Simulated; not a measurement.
**VH: one candidate structure**

Where does VH go from the start given, litharge type (P4/nmm, No. 129)?

Method: DFT PBE, scalar-relativistic, plane waves, PAW.

**1. The system as given**

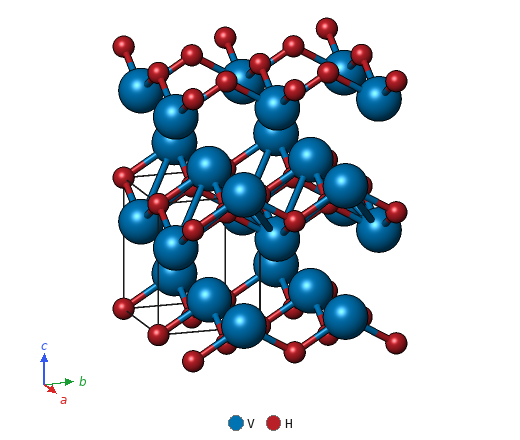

The starting structure, seen slightly off an axis (vanadium blue, hydrogen red). 2×2×2 cells are drawn. Atoms on the faces are drawn again on the opposite ones.

As a file:

```
V H
1.0
     2.90415    0.00000    0.00000
     0.00000    2.90415    0.00000
     0.00000    0.00000    3.66965
V H
2 2
Direct
  0.00000 0.50000 0.23510
  0.50000 0.00000 0.76490
  0.00000 0.00000 0.00000
  0.50000 0.50000 0.00000
```

**2. A first look at the start**

Contents of input.yaml:

```yaml
crystal:
  lattice:
    - [2.9041546939, 0.0, 0.0]
    - [0.0, 2.9041546939, 0.0]
    - [0.0, 0.0, 3.669651991]
  atoms:
    - { symbol: V, position: [0.0, 0.5, 0.2351], spin: 2.0 }
    - { symbol: V, position: [0.5, 0.0, 0.7649], spin: 2.0 }
    - { symbol: H, position: [0.0, 0.0, 0.0] }
    - { symbol: H, position: [0.5, 0.5, 0.0] }
basis:
  ecutwfc: 420
kpoints:
  mp_grid: { grid: [6, 6, 6] }
hamiltonian:
  xc: pbe
scf:
  occupations: { method: gaussian, width: 0.1 }
  lower_state_search: "off"
output:
  forces: true
  stress: true
  eigenvalues: true
  populations: true
magnetization:
  spin_polarized: true
```

Run with:

```sh
dft run input.yaml --threads 1 --pin off --max-ram 2560MiB --backend cpu --events-out ev --progress --plain --runs-dir out
```

The log of the run, cut to the lines that bear on the results:

```text
Warning: RAYON_NUM_THREADS=1 ignored (pool sized by the plan → 1); use --threads N
[...]
Pseudopotentials: kind: paw
Pseudopotential: V, paw, valence charge 13, recommended cutoff 420 eV (normal), V.paw
Pseudopotential: H, paw, valence charge 1, recommended cutoff 420 eV (normal), H.paw
Functional definition: PBE
[...]
Crystal: 4 atoms, lattice volume = 30.950 Å³
Basis set: ecut = 420 eV, 601 PW (Γ), exchange–correlation on 40×40×50 points (8 copies of the dense FFT grid, shifted against one another)
Bands: 20, of which v1, the nominal top of the filled ones, is band 14 counted from 1 (13 counted from 0)
Symmetry: 16 space group operations
Space group: P4/nmm (ITA 129), of the structure as read, at distance tolerance 3.1e-5 Å
Magnetic group: BNS 129.411 (UNI 1071), of the structure as read, at distance tolerance 3.1e-5 Å
k-points: 40 of 216
[...]
Starting moments: Σ|m| = 4 μB on 2 of 4 sites
[...]
SCF iter   1: F=—  HF=-5856.800768 eV  |F-HF|=—  |Δ(HF+E_count)|=         —  Δρ=1.49e-1 (↑1.49e-1 ↓8.25e-2)  dr2=4.24e0  dr2_m=3.08e0  M=1.522 μB ∫|m|=1.549 μB  β_m=0.30  ethr=3.10e-3  ⟨swp⟩=3.5  Hψ=5775  notcnv=0
[...]
spin-set hold released at iteration 9 (site moments contracting): the magnetisation degrees of freedom join the quasi-Newton model from the next iteration; the mixer history was flushed
[...]
SCF iter  18: F=-5856.465296 eV  HF=-5856.465296 eV  |F-HF|=3.73e-11  |Δ(HF+E_count)|=  5.18e-10  Δρ=3.54e-7 (↑2.20e-7 ↓3.54e-7)  dr2=5.04e-12  dr2_m=2.12e-11  M=-0.000 μB ∫|m|=0.000 μB  ethr=1.00e-12  ⟨swp⟩=1.0  Hψ=4417  notcnv=0
[...]
WARN: the starting moments were not kept: the SCF closed with an absolute magnetisation of 5.6e-6 μB, where they sum to 4 μB in size (2 sites). That is at most 0.1 of that sum. Measured as dr2_m measures the in/out step, that magnetisation stands 6.1e-12 eV from none, at or under the [...]
SCF converged after 18 iterations
Magnetization: -0.0000 μB (14.0000 up, 14.0000 down)
Absolute magnetization: 0.0000 μB (∫|ρ↑−ρ↓|, with the PAW one-centre terms)
Spin contamination: 0.0000 ħ² per cell (⟨S²⟩ above its minimum at these occupations)
Per-site moments (μB) at R_I (Å): [(-7.104170548774912e-7, 0.69672710679872), (-7.10417054901765e-7, 0.6967271067987199), (9.019597755431831e-8, 0.6967271067987199), (9.019597756830547e-8, 0.6967271067987199)]
Free energy (F): -5856.465296 eV
[...]
E sigma→0 (E₀):  -5856.461866 eV
Entropy (-TS):   -0.006861 eV (-1.715 meV/atom)
Fermi energy:    15.266392 eV
[...]
--- Forces (eV/Å), atoms counted from 1 ---
  atom   1  V      0.00000000     0.00000000     3.06750927
  atom   2  V     -0.00000000     0.00000000    -3.06750927
  atom   3  H     -0.00000000     0.00000000     0.00000000
  atom   4  H      0.00000000     0.00000000    -0.00000000
[...]
--- Stress (GPa, compression-positive) ---
       29.558041      -0.000000       0.000000
       -0.000000      29.558041      -0.000000
        0.000000      -0.000000      -0.014754
  P = ⅓ Tr σ = 19.7004 GPa (197.004 kbar)
--- Band table (eV; the first three rows and the last of 80) ---
  k-point 0 ↑: bands = ["-48.8145", "-48.6197", "-22.8836", "-22.6343", "-22.6343", "-22.3201", "-22.3201", "-22.2716", "4.9897", "8.9510", "11.8430", "14.7704", "14.7704", "15.5471", "16.0724", "16.2626", "17.6677", "17.9218", "18.0740", "18.0740"]
[...]
--- Löwdin populations: 4 sites ---
  site symbol       q [e]    m [muB]
     0      V     12.6519    -0.0000
     1      V     12.6519    -0.0000
     2      H      1.2179     0.0000
     3      H      1.2179     0.0000
  spilling = 0.009297 (of n_electrons = 28.000000)
```

Run time: 5.3 s. Hardware: 1 thread of Arm Neoverse V2, shared host; peak memory 0.29 GiB.

Site by site:

```csv
atom,Löwdin electrons
V1,12.65
V2,12.65
H3,1.22
H4,1.22
```

The Löwdin counts miss 0.26 of the 28 electrons, which the atomic orbitals do not span, so they are no charges.

Read-out: pressure 19.7 GPa, largest force 3.07 eV/Å, gap on this mesh none (metal). With stress or forces this large, a rough relaxation on a coarse mesh goes ahead of the careful one.

**3. A loose first relaxation**

input.yaml: that of step 2 with these lines changed.

```diff
@@ -6,4 +6,4 @@
   atoms:
-    - { symbol: V, position: [0.0, 0.5, 0.2351], spin: 2.0 }
-    - { symbol: V, position: [0.5, 0.0, 0.7649], spin: 2.0 }
+    - { symbol: V, position: [0.0, 0.5, 0.2351] }
+    - { symbol: V, position: [0.5, 0.0, 0.7649] }
     - { symbol: H, position: [0.0, 0.0, 0.0] }
@@ -23,4 +23,6 @@
   eigenvalues: true
-  populations: true
-magnetization:
-  spin_polarized: true
+relax:
+  adjacent_minimum: "off"
+  f_tol: 0.04
+  max_steps: 70
+  cell: { stress_tol: 0.4 }
```

Run with:

```sh
dft run input.yaml --threads 1 --pin off --max-ram 2560MiB --backend cpu --events-out ev --progress --plain --runs-dir out
```

The log of the run:

```text
Warning: RAYON_NUM_THREADS=1 ignored (pool sized by the plan → 1); use --threads N
Engine: dft, aarch64-unknown-linux-gnu
Pseudopotentials: kind: paw
Pseudopotential: V, paw, valence charge 13, recommended cutoff 420 eV (normal), V.paw
Pseudopotential: H, paw, valence charge 1, recommended cutoff 420 eV (normal), H.paw
Functional definition: PBE
  parameter kappa = 0.804
  parameter beta = 0.06672455060314922
  exchange = pbe_x(kappa = kappa, mu = beta*pi^2/3)
  correlation = pbe_c(beta = beta)
Crystal: 4 atoms, lattice volume = 30.950 Å³
Basis set: ecut = 420 eV, 601 PW (Γ), exchange–correlation on 40×40×50 points (8 copies of the dense FFT grid, shifted against one another)
Bands: 18, of which v1, the nominal top of the filled ones, is band 14 counted from 1 (13 counted from 0)
Symmetry: 16 space group operations
Space group: P4/nmm (ITA 129), of the structure as read, at distance tolerance 3.1e-5 Å
k-points: 40 of 216
Non-local potential: V, projectors of the file, l = 0: 3, l = 1: 2, l = 2: 3, l = 3: 1
Non-local potential: H, projectors of the file, l = 0: 2, l = 1: 1
PAW form: soft (Blöchl's): semilocal exchange-correlation on the pseudo side does not see the compensation charge
PAW one-centre angular grid: V, 590 points (default); XC on 64 Gauss nodes
PAW one-centre angular grid: H, 110 points (default); XC on 64 Gauss nodes
Initial density: superposition of atomic densities (neutral atoms: chi_scale 0, normalization atom), corrected by the library's trained network
Initial wavefunctions: pseudopotential atomic-orbital guess
Functional: x = pbe(κ = 0.804, μ = 0.2195149727645171), c = pbe(β = 0.06672455060314922)
SCF iter   1: F=—  HF=-5856.468351 eV  |F-HF|=—  |Δ(HF+E_count)|=         —  Δρ=1.00e-2  dr2=1.78e-2  ethr=1.77e-3  ⟨swp⟩=3.5  Hψ=2591  notcnv=0
preconditioner: auto → none  [metal: Δε(μ)=0.089 eV  Ē_g=4.776 eV  σ=0.100 eV  W_gap=0.47  n_scr=6 (ndim 8)  ℏωp=23.1 eV  f_vac=0.000  D(μ)=1.40/eV (n_scr^D=14)  sad-step TF]
SCF iter   2: F=—  HF=-5856.465542 eV  |F-HF|=—  |Δ(HF+E_count)|=   2.81e-3  Δρ=4.87e-3  dr2=4.41e-3  ethr=6.35e-5  ⟨swp⟩=1.4  Hψ=1072  notcnv=0
SCF iter   3: F=—  HF=-5856.465193 eV  |F-HF|=—  |Δ(HF+E_count)|=   3.49e-4  Δρ=1.22e-3  dr2=3.60e-4  ethr=1.58e-5  ⟨swp⟩=2.0  Hψ=850  notcnv=0
SCF iter   4: F=—  HF=-5856.465148 eV  |F-HF|=—  |Δ(HF+E_count)|=   4.52e-5  Δρ=5.04e-4  dr2=7.73e-5  ethr=1.29e-6  ⟨swp⟩=2.2  Hψ=1154  notcnv=0
SCF iter   5: F=—  HF=-5856.465297 eV  |F-HF|=—  |Δ(HF+E_count)|=   1.49e-4  Δρ=1.59e-4  dr2=5.99e-6  ethr=2.76e-7  ⟨swp⟩=2.1  Hψ=1000  notcnv=0
SCF iter   6: F=—  HF=-5856.465296 eV  |F-HF|=—  |Δ(HF+E_count)|=   6.39e-7  Δρ=2.61e-5  dr2=3.49e-7  ethr=2.14e-8  ⟨swp⟩=2.8  Hψ=1165  notcnv=0
SCF iter   7: F=-5856.465296 eV  HF=-5856.465296 eV  |F-HF|=8.90e-10  |Δ(HF+E_count)|=   7.71e-8  Δρ=3.52e-6  dr2=1.85e-9  ethr=3.57e-10  ⟨swp⟩=4.3  Hψ=2365  notcnv=0
SCF 1 converged in 7 iterations: F = -5856.465296 eV  dr2 = 1.85e-9
relax step   1: F+E_penalty+E_count = -5856.46529630 eV  Δ(F+E_penalty+E_count) = +0.000e0 eV  max|allowed force component| = 3.068e0 eV/Å  Δτ_max = 0.0000 Å  P = +19.701 GPa  Ω = 30.950 Å³  (7 SCF iters, dr2 threshold 1.00e-7 eV, accepted)
Crystal: 4 atoms, lattice volume = 31.344 Å³
Basis set: ecut = 420 eV, 611 PW (Γ), exchange–correlation on 40×40×50 points (8 copies of the dense FFT grid, shifted against one another)
Initial density: handed on by an earlier stage of this run
Initial wavefunctions: those handed on with the density
iter 1 solved again at ethr=4.16e-4 eV; its pass at ethr=3.10e-3 eV (dr2=1.16e-1 eV) is discarded
SCF iter   1: F=—  HF=-5857.135812 eV  |F-HF|=—  |Δ(HF+E_count)|=         —  Δρ=2.18e-2  dr2=1.18e-1  ethr=4.16e-4  ⟨swp⟩=1.0  Hψ=4511  notcnv=0
preconditioner: auto → none  [metal: Δε(μ)=0.069 eV  Ē_g=4.576 eV  σ=0.100 eV  W_gap=0.36  n_scr=6 (ndim 8)  ℏωp=23.0 eV  f_vac=0.000  D(μ)=1.40/eV (n_scr^D=14)]
SCF iter   2: F=—  HF=-5857.100027 eV  |F-HF|=—  |Δ(HF+E_count)|=   3.58e-2  Δρ=8.14e-3  dr2=6.67e-3  ethr=4.16e-4  ⟨swp⟩=2.0  Hψ=1117  notcnv=0
SCF iter   3: F=—  HF=-5857.099467 eV  |F-HF|=—  |Δ(HF+E_count)|=   5.60e-4  Δρ=3.36e-3  dr2=9.50e-4  ethr=2.38e-5  ⟨swp⟩=2.5  Hψ=1517  notcnv=0
SCF iter   4: F=—  HF=-5857.099741 eV  |F-HF|=—  |Δ(HF+E_count)|=   2.74e-4  Δρ=9.34e-4  dr2=7.52e-5  ethr=3.39e-6  ⟨swp⟩=2.0  Hψ=930  notcnv=0
SCF iter   5: F=—  HF=-5857.099950 eV  |F-HF|=—  |Δ(HF+E_count)|=   2.09e-4  Δρ=2.72e-4  dr2=1.77e-5  ethr=2.68e-7  ⟨swp⟩=2.2  Hψ=1154  notcnv=0
SCF iter   6: F=-5857.099946 eV  HF=-5857.099946 eV  |F-HF|=1.33e-8  |Δ(HF+E_count)|=   4.18e-6  Δρ=3.80e-5  dr2=1.69e-7  ethr=1.43e-9  ⟨swp⟩=3.6  Hψ=3546  notcnv=0
SCF 2 converged in 6 iterations: F = -5857.099946 eV  dr2 = 1.69e-7
relax step   2: F+E_penalty+E_count = -5857.09994605 eV  Δ(F+E_penalty+E_count) = -6.346e-1 eV  max|allowed force component| = 8.918e-1 eV/Å  Δτ_max = 0.0925 Å  P = +6.807 GPa  Ω = 31.344 Å³  energy of the carried Pulay correction = -6.140e-4 eV  (6 SCF iters, dr2 threshold 4.00e-7 eV, accepted)
Crystal: 4 atoms, lattice volume = 31.463 Å³
iter 1 solved again at ethr=8.04e-5 eV; its pass at ethr=3.10e-3 eV (dr2=2.25e-2 eV) is discarded
SCF iter   1: F=—  HF=-5857.259048 eV  |F-HF|=—  |Δ(HF+E_count)|=         —  Δρ=1.24e-2  dr2=2.27e-2  ethr=8.04e-5  ⟨swp⟩=1.1  Hψ=4527  notcnv=0
preconditioner: auto → none  [metal: Δε(μ)=0.051 eV  Ē_g=4.599 eV  σ=0.100 eV  W_gap=0.28  n_scr=6 (ndim 8)  ℏωp=22.9 eV  f_vac=0.000  D(μ)=1.87/eV (n_scr^D=18)]
SCF iter   2: F=—  HF=-5857.255597 eV  |F-HF|=—  |Δ(HF+E_count)|=   3.45e-3  Δρ=5.32e-3  dr2=3.10e-3  ethr=8.04e-5  ⟨swp⟩=2.0  Hψ=1120  notcnv=0
SCF iter   3: F=—  HF=-5857.255546 eV  |F-HF|=—  |Δ(HF+E_count)|=   5.08e-5  Δρ=2.42e-3  dr2=6.77e-4  ethr=1.11e-5  ⟨swp⟩=3.0  Hψ=1322  notcnv=0
SCF iter   4: F=—  HF=-5857.255588 eV  |F-HF|=—  |Δ(HF+E_count)|=   4.25e-5  Δρ=3.35e-4  dr2=9.90e-6  ethr=2.42e-6  ⟨swp⟩=2.0  Hψ=954  notcnv=0
SCF iter   5: F=—  HF=-5857.255737 eV  |F-HF|=—  |Δ(HF+E_count)|=   1.49e-4  Δρ=3.98e-5  dr2=3.53e-7  ethr=1.43e-9  ⟨swp⟩=4.0  Hψ=3759  notcnv=0
SCF iter   6: F=-5857.255737 eV  HF=-5857.255737 eV  |F-HF|=2.51e-8  |Δ(HF+E_count)|=   5.71e-8  Δρ=1.04e-5  dr2=3.75e-8  ethr=1.26e-9  ⟨swp⟩=2.1  Hψ=2524  notcnv=0
SCF 3 converged in 6 iterations: F = -5857.255737 eV  dr2 = 3.75e-8
relax step   3: F+E_penalty+E_count = -5857.25573700 eV  Δ(F+E_penalty+E_count) = -1.558e-1 eV  max|allowed force component| = 3.208e-2 eV/Å  Δτ_max = 0.0310 Å  P = +2.194 GPa  Ω = 31.463 Å³  energy of the carried Pulay correction = -7.974e-4 eV  (6 SCF iters, dr2 threshold 4.00e-7 eV, accepted)
[... 11 lines left out ...]
relax step   4: F+E_penalty+E_count = -5857.28803014 eV  Δ(F+E_penalty+E_count) = -3.229e-2 eV  max|allowed force component| = 7.017e-2 eV/Å  Δτ_max = 0.0041 Å  P = -0.182 GPa  Ω = 31.423 Å³  energy of the carried Pulay correction = -7.361e-4 eV  (6 SCF iters, dr2 threshold 4.00e-7 eV, accepted)
[... 11 lines left out ...]
relax step   5: F+E_penalty+E_count = -5857.28967764 eV  Δ(F+E_penalty+E_count) = -1.648e-3 eV  max|allowed force component| = 1.179e-2 eV/Å  Δτ_max = 0.0015 Å  P = -0.117 GPa  Ω = 31.515 Å³  energy of the carried Pulay correction = -8.774e-4 eV  (6 SCF iters, dr2 threshold 4.00e-7 eV, accepted)
[... 12 lines left out ...]
relax step   6: F+E_penalty+E_count = -5857.28998167 eV  Δ(F+E_penalty+E_count) = -3.040e-4 eV  max|allowed force component| = 8.300e-3 eV/Å  Δτ_max = 0.0012 Å  P = +0.036 GPa  Ω = 31.471 Å³  energy of the carried Pulay correction = -8.100e-4 eV  (6 SCF iters, dr2 threshold 4.00e-7 eV, accepted)
[... 11 lines left out ...]
relax step   7: F+E_penalty+E_count = -5857.29917100 eV  Δ(F+E_penalty+E_count) = -9.189e-3 eV  max|allowed force component| = 9.162e-3 eV/Å  Δτ_max = 0.0000 Å  P = +0.453 GPa  Ω = 31.471 Å³  stress off target by 7.27e-1 GPa  SCF on the basis re-selected at this cell (its energy is not comparable with the rows above)  (6 SCF iters)
[... 13 lines left out ...]
relax step   8: F+E_penalty+E_count = -5857.29952339 eV  Δ(F+E_penalty+E_count) = -3.524e-4 eV  max|allowed force component| = 1.080e-2 eV/Å  Δτ_max = 0.0025 Å  P = -0.033 GPa  Ω = 31.537 Å³  energy of the carried Pulay correction = -1.065e-4 eV  (6 SCF iters, dr2 threshold 4.00e-7 eV, accepted)
iter 1 solved again at ethr=1.04e-9 eV; its pass at ethr=3.10e-3 eV (dr2=2.92e-7 eV) is discarded
SCF iter   1: F=—  HF=-5857.299632 eV  |F-HF|=—  |Δ(HF+E_count)|=         —  Δρ=1.64e-5  dr2=8.92e-9  ethr=1.04e-9  ⟨swp⟩=3.4  Hψ=4925  notcnv=0
preconditioner: auto → none  [metal: Δε(μ)=0.061 eV  Ē_g=4.660 eV  σ=0.100 eV  W_gap=0.31  n_scr=6 (ndim 8)  ℏωp=22.9 eV  f_vac=0.000  D(μ)=1.59/eV (n_scr^D=18)]
iter 2 did not close the SCF: its close was put off for the readings that it lacked (scf_convergence_deferred on its scf_iter line)
SCF iter   2: F=-5857.299612 eV  HF=-5857.299612 eV  |F-HF|=1.17e-8  |Δ(HF+E_count)|=   1.99e-5  Δρ=8.20e-6  dr2=2.03e-9  ethr=3.19e-11  ⟨swp⟩=2.7  Hψ=1239  notcnv=0
iter 3 did not close the SCF: its close was put off for the readings that it lacked (scf_convergence_deferred on its scf_iter line)
SCF iter   3: F=-5857.299612 eV  HF=-5857.299612 eV  |F-HF|=2.85e-10  |Δ(HF+E_count)|=   1.21e-8  Δρ=1.46e-6  dr2=4.23e-10  ethr=7.24e-12  ⟨swp⟩=2.0  Hψ=979  notcnv=0
iter 4 did not close the SCF: its close was put off for the readings that it lacked (scf_convergence_deferred on its scf_iter line)
SCF iter   4: F=-5857.299612 eV  HF=-5857.299612 eV  |F-HF|=2.73e-12  |Δ(HF+E_count)|=  3.09e-11  Δρ=1.99e-7  dr2=4.51e-12  ethr=1.51e-12  ⟨swp⟩=3.0  Hψ=1290  notcnv=0
iter 5 did not close the SCF: its close was put off for the readings that it lacked (scf_convergence_deferred on its scf_iter line)
SCF iter   5: F=-5857.299612 eV  HF=-5857.299612 eV  |F-HF|=0.00e0  |Δ(HF+E_count)|=  3.64e-12  Δρ=5.40e-8  dr2=2.61e-13  ethr=1.00e-12  ⟨swp⟩=1.0  Hψ=720  notcnv=0
SCF iter   6: F=-5857.299612 eV  HF=-5857.299612 eV  |F-HF|=9.09e-13  |Δ(HF+E_count)|=    0.00e0  Δρ=1.52e-8  dr2=4.72e-14  ethr=1.00e-12  ⟨swp⟩=1.0  Hψ=1600  notcnv=0
SCF 9 converged in 6 iterations: F = -5857.299612 eV  dr2 = 4.72e-14
relax step   9: F+E_penalty+E_count = -5857.29961221 eV  Δ(F+E_penalty+E_count) = -8.882e-5 eV  max|allowed force component| = 1.080e-2 eV/Å  Δτ_max = 0.0000 Å  P = -0.035 GPa  Ω = 31.537 Å³  stress off target by 4.56e-2 GPa  SCF on the basis re-selected at this cell (its energy is not comparable with the rows above)  (6 SCF iters)
basis re-selected at this cell: Δ(F+E_penalty+E_count) = -8.882e-5 eV, ΔP = -0.002 GPa vs the last step (what re-selecting the basis moved, of the pressure what is left beyond the Pulay correction that the steps carried, after the strain that the cell walked since its last selection, with what the two solves' SCF thresholds leave and, on support functions, any second-order correction that the steps lacked; it is no measure of the basis error at this ecutwfc). This SCF's stress stands 4.56e-2 GPa from its target on what of the cell is left free (relax.cell.stress_tol is 4.00e-1 GPa) and its largest allowed force component is 1.08e-2 eV/Å (relax.f_tol is 4.00e-2 eV/Å): within both
SCF converged after 6 iterations
Free energy (F): -5857.299612 eV
Harris-Foulkes:  -5857.299612 eV  (|F-HF|=9.09e-13)
Internal energy: -5857.291650 eV  (E = F + TS)
E sigma→0 (E₀):  -5857.295631 eV
Entropy (-TS):   -0.007962 eV (-1.991 meV/atom)
Fermi energy:    15.380752 eV
--- Per-component energies (eV) ---
  E_band       = -324.875092
  E_kinetic    = 703.831579
  E_local      = -1929.445145  (includes V_loc(G=0)·N_el)
  E_nonlocal   = -89.237799
  E_hartree    = 871.901960
  E_xc         = -280.759533
  E_vxc        = -356.614457  (∫ρ·V_xc dr)
  E_paw        = -2226.762363  (= ΣΔE_a)
  E_vpaw       = -397.211139  (= ΣTr[D̂ρ^β])
  E_aug_tail   = -0.002046  (compensation charges beyond the density's cutoff)
  E_ewald      = -2906.818303
  E_smearing   = -0.007962  (= −TS)
  E_closure    = 0.000000  (closes the sum)
  Σ components = -5857.299612   (vs F -5857.299612, Δ=0.00e0)
--- Forces (eV/Å), atoms counted from 1 ---
  atom   1  V      0.00000000     0.00000000    -0.01079927
  atom   2  V     -0.00000000    -0.00000000     0.01079927
  atom   3  H      0.00000000     0.00000000    -0.00000000
  atom   4  H     -0.00000000    -0.00000000     0.00000000
  max |Σ_I F_I| component: 4.34e-19 eV/Å
--- Stress (GPa, compression-positive) ---
       -0.045619       0.000000      -0.000000
        0.000000      -0.045619      -0.000000
       -0.000000      -0.000000      -0.013539
  P = ⅓ Tr σ = -0.0349 GPa (-0.349 kbar)
--- Band table (eV; the first three rows and the last of 40) ---
  k-point 0: bands = ["-48.9590", "-48.7635", "-22.8911", "-22.8830", "-22.8830", "-22.4809", "-22.4717", "-22.4717", "5.0096", "8.7975", "12.0809", "14.9017", "14.9017", "15.0374", "16.5326", "16.6761", "17.7590", "17.7590"]
  k-point 1: bands = ["-48.9445", "-48.7741", "-22.8894", "-22.8552", "-22.8552", "-22.5350", "-22.4963", "-22.4963", "5.3836", "9.0543", "12.1239", "14.8560", "14.8560", "15.2070", "15.8667", "16.8591", "17.0504", "17.0504"]
  k-point 2: bands = ["-48.9070", "-48.8039", "-22.8662", "-22.7818", "-22.7818", "-22.6622", "-22.5633", "-22.5633", "6.3003", "9.7109", "11.8418", "14.5072", "14.8376", "14.8376", "15.6751", "15.9811", "15.9811", "17.0064"]
  k-point 39: bands = ["-48.8355", "-48.8355", "-22.8189", "-22.8189", "-22.7614", "-22.7614", "-22.7349", "-22.7349", "9.0280", "9.0280", "13.4397", "13.4397", "13.7668", "13.7668", "16.9630", "16.9630", "17.1633", "17.1633"]
--- Relaxed structure (7 steps of the walk, 7 accepted, 2 SCFs on fresh bases) ---
  F+E_penalty+E_count = -5857.29961221 eV   max|allowed force component| = 1.080e-2 eV/Å   (the final SCF, on the basis selected at the relaxed cell)
  cell:  # Å, volume = 31.5365 Å³
    - [3.162430330375504, 2.2268046553347236e-33, -4.453591631313106e-34]
    - [1.5142271656276122e-33, 3.162430330375504, 2.2268046553347237e-34]
    - [9.00404956099383e-34, 2.813761317253892e-34, 3.153349524590842]
  atoms:
    - { symbol: V, position: [1.697284258470645e-33, 0.49999999999999994, 0.2662294339719999] }
    - { symbol: V, position: [0.49999999999999994, -1.8159286991861274e-34, 0.7337705660280003] }
    - { symbol: H, position: [-2.0495903039602135e-33, 2.89875066246687e-34, -9.709286891113232e-34] }
    - { symbol: H, position: [0.49999999999999994, 0.49999999999999994, 1.6532029030814423e-33] }
```

Wall time 12 s (1 thread of Arm Neoverse V2, shared host); peak memory 0.31 GiB.

Step by step:

```
step  energy from step 1 (eV/cell)  largest force component (eV/Å)  pressure (GPa)  volume (Å³)
   1                        0.0000                          3.0675           19.70        30.95
   2                       -0.6346                          0.8918            6.81        31.34
   3                       -0.7904                          0.0321            2.19        31.46
   4                       -0.8227                          0.0702           -0.18        31.42
   5                       -0.8244                          0.0118           -0.12        31.51
   6                       -0.8247                          0.0083            0.04        31.47
   7                       -0.8339                          0.0092            0.45        31.47
   8                       -0.8342                          0.0108           -0.03        31.54
   9                       -0.8343                          0.0108           -0.03        31.54
```

Step 1 is the start. Steps 7, 9 each repeat the geometry before them on a plane-wave basis chosen anew, so the energy can jump there without any move.

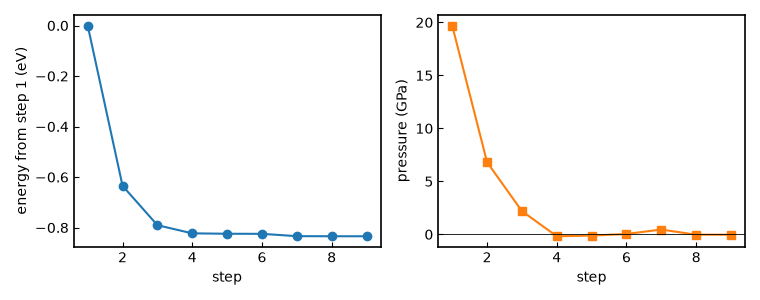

Energy and pressure along the relaxation.

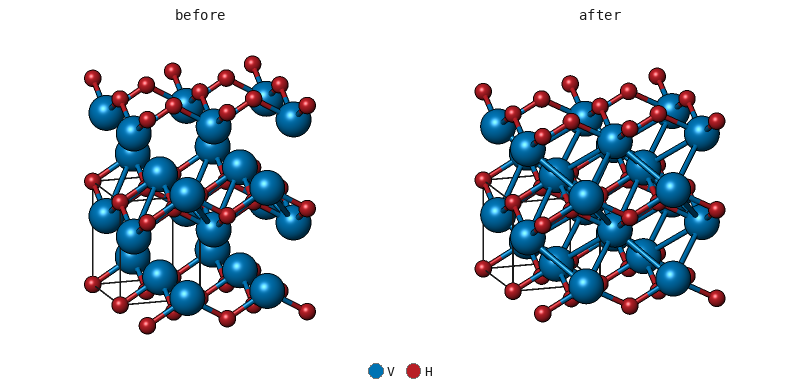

Before and after, at one scale.

|  | before | after | change |
| --- | --- | --- | --- |
| a (Å) | 2.904 | 3.162 | +8.9 % |
| b (Å) | 2.904 | 3.162 | +8.9 % |
| c (Å) | 3.670 | 3.153 | -14.1 % |
| volume (Å³/atom) | 7.74 | 7.88 | +1.9 % |
| shortest distance (Å) | 1.689 | 1.790 | +6.0 % |
| space group (0.01 Å) | P4/nmm | P4/nmm | same |

The run keeps the 16 symmetry operations of the start, so it could not have lowered the symmetry.

(Part 1 of 2 ends here.)
